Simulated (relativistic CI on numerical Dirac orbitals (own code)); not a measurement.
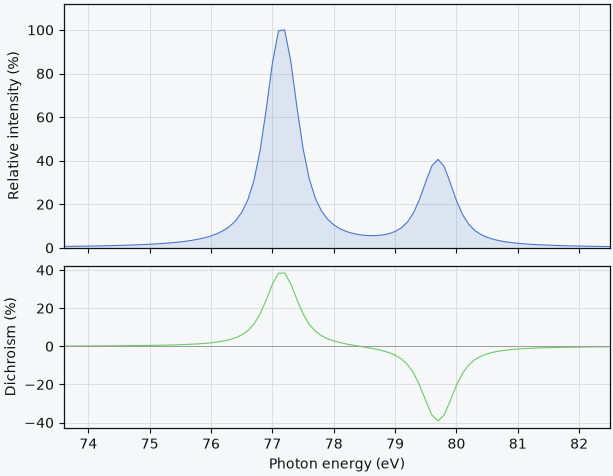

M₂,₃ X-ray absorption of Cu²⁺, [Ar] 3d⁹, in a field of D4h symmetry with 10Dq = 12,750, Ds = −1,500, Dt = −150 cm⁻¹. Multiplet model: relativistic Dirac–Coulomb–Breit theory, one configuration a step, Slater integrals scaled by 0.8, 80 K, Voigt broadening (Lorentzian 0.48 eV, Gaussian 0.3 eV full widths), computed with a radial Dirac CI code. Dichroism is for the ground state at zero temperature, magnetised by an exchange field of 10 meV on Sz.

Question: What does the spectrum show?

Answer: The main maxima lie at 77.2 eV (100) and 79.7 eV (41), heights in % of the largest; the centroid is at 77.9 eV. The ground state has S = 0.50. The circular dichroism (Δm = −1 less Δm = +1) is largest at 79.7 eV, −39 % of the isotropic maximum. The magnetised ground state has ⟨Lz⟩ = 0.00 and ⟨Sz⟩ = −0.50.

Limits of the model: free-ion energies, so absolute edge positions are off by a few eV from solids; core and valence shell share one n, so the strongest features autoionise and are far broader and can lie several eV off in experiment.
